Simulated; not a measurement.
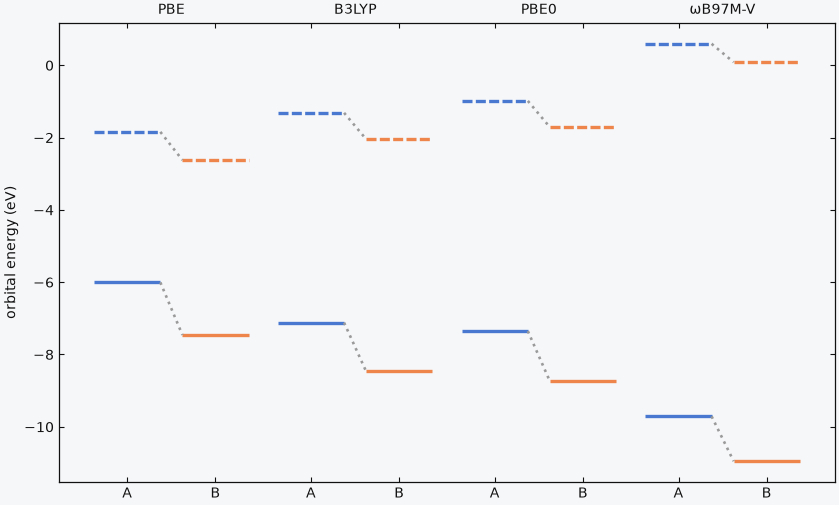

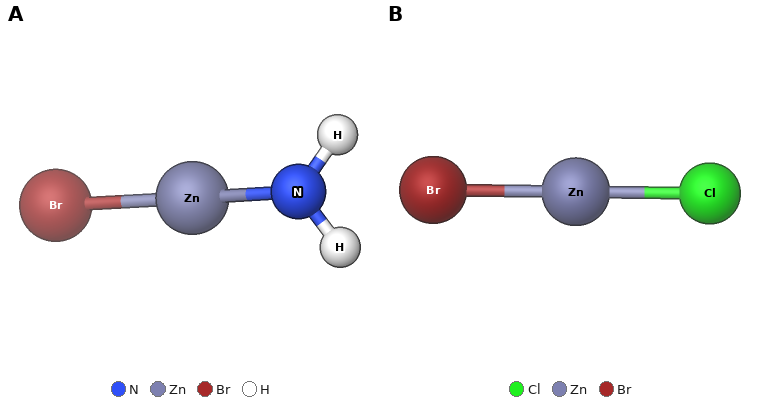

One change: A, ZnNH₂Br (SMILES [NH2][Zn][Br]), becomes B, ZnBrCl (SMILES [Cl][Zn][Br]). NH₂ on Zn is replaced by Cl. HOMO (solid) and LUMO (dashed) computed in def2-TZVPP at PBE0-D4/def2-TZVP geometries, both minima by their frequencies, gas phase. Empty levels above zero depend strongly on the basis.

What does the change do to HOMO and LUMO?

Answer. PBE: the HOMO falls by 1.45 eV, the LUMO falls by 0.78 eV, and the separation goes from 4.16 to 4.84 eV. B3LYP: the HOMO falls by 1.35 eV, the LUMO falls by 0.73 eV, and the separation goes from 5.80 to 6.43 eV. PBE0: the HOMO falls by 1.39 eV, the LUMO falls by 0.73 eV, and the separation goes from 6.37 to 7.03 eV. ωB97M-V: the HOMO falls by 1.24 eV, the LUMO falls by 0.51 eV, and the separation goes from 10.31 to 11.04 eV.

Do the functionals agree on the effect?

Answer. They agree on the direction for both levels; the HOMO shift lies between −1.45 and −1.24 eV and the LUMO shift between −0.78 and −0.51 eV, while the separations themselves differ by up to 6.2 eV between functionals.
